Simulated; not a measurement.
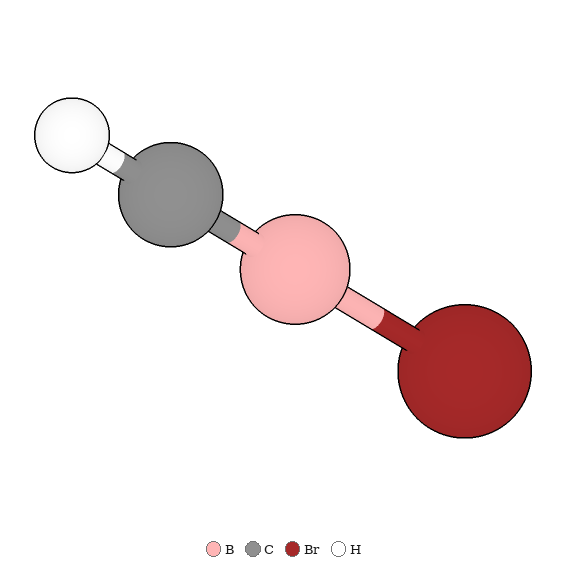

State: neutral, doublet. The computed structure is the end point of a PBE0-D4/def2-TZVP optimisation. No frequency run is at hand to confirm it as a minimum. Level of theory: UKS r2SCAN-D4/def2-TZVPP.

Predict the main results.

The species is CHBBr.
- ⟨S²⟩ of the determinant: 0.756

Time and hardware: the r2SCAN-D4/def2-TZVPP run behind this (4 atoms in its input) took 40 s (wall time) on 2 threads of Arm Neoverse V2. The host was shared, so the time is rough. The program was a development build.
